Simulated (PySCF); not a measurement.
# CH₃B₂F₄ (charge −1): geometry relaxation

System: CH₃B₂F₄, charge −1, SMILES FB(F)C[BH-](F)F.
Method: PBE0-D3(BJ)/ma-def2-SVP geometry optimisation, gas phase (PySCF 2.14.0).

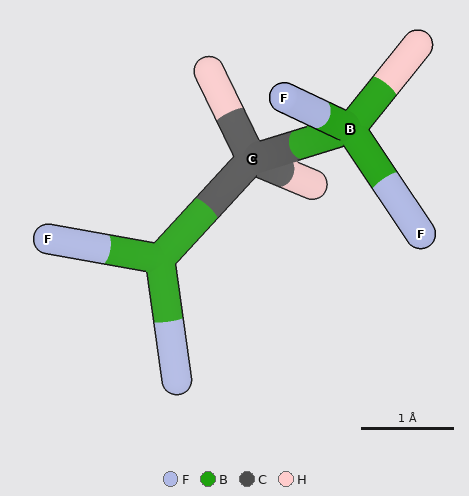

*The structure as given in the input (stick view, seen at an oblique angle).*

## The input
```
{"job": {"xc": "PBE0", "basis": "ma-def2-SVP", "d3": "d3bj", "grid": 1, "kind": "geom"}, "charge": -1, "multiplicity": 1}
F     -0.045965    -1.566444     1.609770
B      0.086165    -0.295081     1.184778
F     -0.392631     0.550594     2.116495
C      0.719758     0.122892    -0.135797
B     -0.449860     0.253235    -1.386783
F     -1.378589     1.263524    -1.069145
F     -1.160089    -0.955283    -1.524672
H      1.174418     1.110043    -0.103453
H      1.441609    -0.597083    -0.513594
H      0.103149     0.522115    -2.432725
```

The first line tells a small driver script what to run in PySCF; the rest is the geometry in Å.

Launch command:
```bash
OMP_NUM_THREADS=1 python <driver script> task.json out
```

## Log
```
step   0  E = -488.45384224  max force = 0.015799
step   1  E = -488.45589391  max force = 0.003460
step   2  E = -488.45604094  max force = 0.001612
step   3  E = -488.45596519  max force = 0.002411
step   4  E = -488.45608563  max force = 0.000615
step   5  E = -488.45610979  max force = 0.000499
step   6  E = -488.45613622  max force = 0.000754
step   7  E = -488.45613925  max force = 0.000523
step   8  E = -488.45614541  max force = 0.000098
optimisation converged
```

## Trajectory as extended XYZ (Å, eV, eV/Å), 9 frames, from step=0 to step=8
```
10
Properties=species:S:1:pos:R:3:forces:R:3 step=0 energy=-13291.50605
F    -0.0460   -1.5664    1.6098    0.0281  -0.3253  -0.1866
B     0.0862   -0.2951    1.1848    0.2205   0.0118   0.0472
F    -0.3926    0.5506    2.1165   -0.0916   0.3668  -0.0498
C     0.7198    0.1229   -0.1358   -0.8124  -0.0820  -0.1703
B    -0.4499    0.2532   -1.3868    0.2459  -0.1016   0.6957
F    -1.3786    1.2635   -1.0692   -0.3347   0.5129   0.2456
F    -1.1601   -0.9553   -1.5247   -0.2015  -0.6230   0.0278
H     1.1744    1.1100   -0.1035    0.1755   0.4349   0.0988
H     1.4416   -0.5971   -0.5136    0.2908  -0.3711  -0.0906
H     0.1032    0.5221   -2.4327    0.4794   0.1764  -0.6178
10
Properties=species:S:1:pos:R:3:forces:R:3 step=1 energy=-13291.56188
F     0.1256   -1.5548    1.5884    0.0099   0.0753   0.0592
B     0.2052   -0.2748    1.1680   -0.0706   0.0298  -0.1409
F    -0.2433    0.6027    2.0884    0.0255  -0.0842   0.0183
C     0.7118    0.1344   -0.2095    0.1345  -0.0051   0.1288
B    -0.5413    0.2294   -1.3166    0.0278   0.0399  -0.1779
F    -1.4687    1.2469   -0.9235    0.0556  -0.1141   0.0121
F    -1.2352   -1.0215   -1.3879    0.0116   0.0801   0.0617
H     1.1724    1.1366   -0.2005   -0.0352  -0.0415  -0.0043
H     1.4292   -0.5965   -0.6188   -0.0572   0.0322   0.0090
H    -0.0523    0.5096   -2.4388   -0.1018  -0.0123   0.0340
10
Properties=species:S:1:pos:R:3:forces:R:3 step=2 energy=-13291.56588
F     0.2549   -1.5022    1.6173   -0.0124   0.0425   0.0000
B     0.2827   -0.2348    1.1551   -0.0028   0.0066  -0.0186
F    -0.1262    0.6549    2.0819   -0.0060  -0.0316  -0.0022
C     0.7147    0.1476   -0.2527    0.0515  -0.0121   0.0457
B    -0.6029    0.1918   -1.2917    0.0275   0.0272  -0.0561
F    -1.5275    1.1918   -0.8556    0.0337  -0.0452  -0.0012
F    -1.2738   -1.0727   -1.2897    0.0316   0.0352   0.0183
H     1.1559    1.1569   -0.2890   -0.0191  -0.0246  -0.0150
H     1.4184   -0.5838   -0.6818   -0.0211   0.0213   0.0079
H    -0.1929    0.4607   -2.4454   -0.0829  -0.0193   0.0211
10
Properties=species:S:1:pos:R:3:forces:R:3 step=3 energy=-13291.56382
F     0.4387   -1.3337    1.6675   -0.0042  -0.1240   0.0010
B     0.4055   -0.1051    1.1170    0.0196  -0.0045   0.0991
F     0.0362    0.8325    2.0119   -0.0091   0.0608  -0.0062
C     0.7317    0.1806   -0.3376   -0.0551  -0.0057  -0.0793
B    -0.6930    0.0790   -1.2272    0.0145   0.0131   0.0807
F    -1.6217    1.0374   -0.7207   -0.0587   0.0744  -0.0173
F    -1.2689   -1.2208   -1.0685    0.0545  -0.0329  -0.0193
H     1.1209    1.1983   -0.4888   -0.0044   0.0209  -0.0332
H     1.4189   -0.5607   -0.7710    0.0320  -0.0016  -0.0014
H    -0.4646    0.3014   -2.4343    0.0108  -0.0004  -0.0241
10
Properties=species:S:1:pos:R:3:forces:R:3 step=4 energy=-13291.56710
F     0.3995   -1.4082    1.6293   -0.0053   0.0036  -0.0206
B     0.3776   -0.1567    1.1273    0.0076  -0.0096   0.0261
F    -0.0050    0.7501    2.0482   -0.0075   0.0139  -0.0021
C     0.7266    0.1862   -0.3125   -0.0180  -0.0113  -0.0100
B    -0.6710    0.1167   -1.2432    0.0057  -0.0019   0.0316
F    -1.6093    1.0784   -0.7569   -0.0095   0.0085  -0.0023
F    -1.2581   -1.1826   -1.1258    0.0130  -0.0158  -0.0096
H     1.1173    1.2091   -0.4225   -0.0017   0.0090   0.0000
H     1.4272   -0.5374   -0.7555    0.0110  -0.0003  -0.0063
H    -0.4008    0.3544   -2.4398    0.0047   0.0039  -0.0068
10
Properties=species:S:1:pos:R:3:forces:R:3 step=5 energy=-13291.56776
F     0.3238   -1.4244    1.6220    0.0049   0.0256  -0.0047
B     0.3266   -0.1660    1.1380    0.0027   0.0025   0.0039
F    -0.0880    0.7316    2.0546   -0.0006  -0.0107  -0.0071
C     0.7299    0.1950   -0.2836   -0.0038  -0.0103  -0.0125
B    -0.6310    0.1199   -1.2651   -0.0082  -0.0014   0.0093
F    -1.5953    1.0711   -0.8080   -0.0027  -0.0109  -0.0008
F    -1.2076   -1.1865   -1.1774    0.0019   0.0013  -0.0092
H     1.1167    1.2218   -0.3708   -0.0078   0.0002   0.0093
H     1.4516   -0.5188   -0.7092    0.0036  -0.0015   0.0056
H    -0.3225    0.3673   -2.4510    0.0100   0.0052   0.0062
10
Properties=species:S:1:pos:R:3:forces:R:3 step=6 energy=-13291.56848
F     0.2520   -1.4224    1.6340    0.0044   0.0081   0.0153
B     0.2650   -0.1630    1.1550    0.0008   0.0203  -0.0388
F    -0.1958    0.7298    2.0543    0.0010  -0.0208   0.0085
C     0.7251    0.2062   -0.2477    0.0215  -0.0083   0.0128
B    -0.5816    0.1109   -1.2953   -0.0111  -0.0003  -0.0348
F    -1.5904    1.0357   -0.8809   -0.0056  -0.0150   0.0065
F    -1.1294   -1.2100   -1.2529   -0.0007   0.0221   0.0010
H     1.0981    1.2400   -0.3137   -0.0067  -0.0112   0.0048
H     1.4785   -0.4937   -0.6410   -0.0044   0.0014   0.0114
H    -0.2173    0.3782   -2.4617    0.0008   0.0034   0.0133
10
Properties=species:S:1:pos:R:3:forces:R:3 step=7 energy=-13291.56856
F     0.1981   -1.4449    1.6281    0.0065  -0.0049   0.0155
B     0.2193   -0.1806    1.1620   -0.0082   0.0037  -0.0269
F    -0.2761    0.6989    2.0557    0.0007   0.0042   0.0135
C     0.7233    0.2042   -0.2208    0.0149   0.0104   0.0008
B    -0.5460    0.1263   -1.3157   -0.0015  -0.0084  -0.0257
F    -1.5738    1.0385   -0.9202    0.0009  -0.0096   0.0051
F    -1.0886   -1.1966   -1.3190   -0.0072   0.0063   0.0035
H     1.0971    1.2389   -0.2618    0.0020  -0.0072   0.0040
H     1.4906   -0.4904   -0.5961   -0.0074   0.0000   0.0039
H    -0.1400    0.4173   -2.4623   -0.0006   0.0055   0.0064
10
Properties=species:S:1:pos:R:3:forces:R:3 step=8 energy=-13291.56873
F     0.2052   -1.4414    1.6335    0.0018   0.0033   0.0015
B     0.2227   -0.1785    1.1623   -0.0050   0.0014  -0.0016
F    -0.2690    0.7031    2.0567    0.0035  -0.0038  -0.0034
C     0.7224    0.2029   -0.2229    0.0000   0.0040  -0.0006
B    -0.5492    0.1251   -1.3164   -0.0006  -0.0008  -0.0016
F    -1.5767    1.0361   -0.9174    0.0026  -0.0047   0.0019
F    -1.0922   -1.1974   -1.3194   -0.0014  -0.0002   0.0003
H     1.0974    1.2369   -0.2656    0.0034  -0.0009   0.0006
H     1.4881   -0.4932   -0.5983   -0.0026  -0.0018   0.0017
H    -0.1448    0.4181   -2.4627   -0.0016   0.0035   0.0014
```

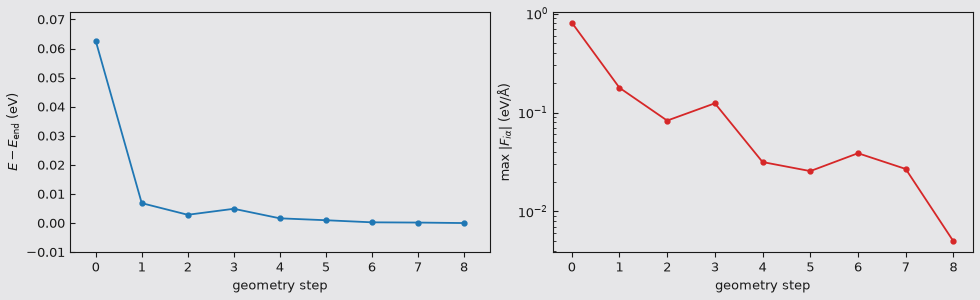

*Progress of the relaxation, step by step (steps are counted from 0).*

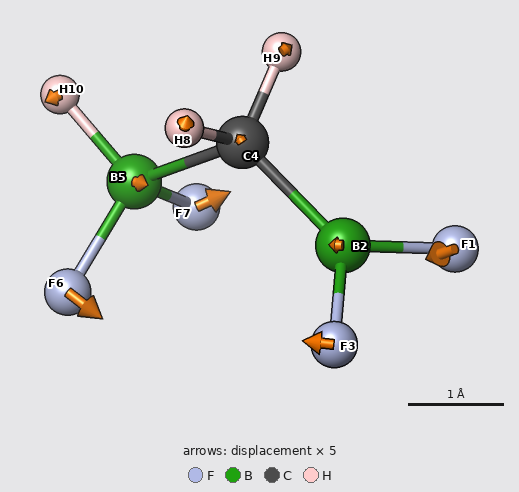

*The starting structure with the displacements as orange arrows, magnified 5 times (ball-and-stick view, seen at a tilt). The two geometries are laid on each other by the best rigid fit.*

The energy falls by 0.063 eV in 8 geometry steps. The largest force component goes from 0.81 to 0.005 eV/Å. F6 moves most after the best rigid fit: 0.098 Å. By element the largest moves are F 0.098 Å, H 0.040 Å, B 0.038 Å, C 0.023 Å. Distances before and after: C4–B5 1.718 → 1.679 Å, B5–H10 1.213 → 1.250 Å, B5–F6 1.409 → 1.430 Å, C4–H8 1.087 → 1.101 Å. Among the angles that change: B5–C4–H8 103.7° → 106.0°, F1–B2–F3 109.9° → 112.1°, B2–C4–B5 111.7° → 109.4°. (Atoms are counted from 1 in the order of the input.)

## Summary

- outcome: converged
- total energy: −488.456145 hartree
- point group: Cs
- hardware: 1 CPU thread, shared host
- wall time: 47 s
- peak memory: 0.53 GiB

Hardware used: one thread of Arm Neoverse V2. The machine was shared with other jobs.
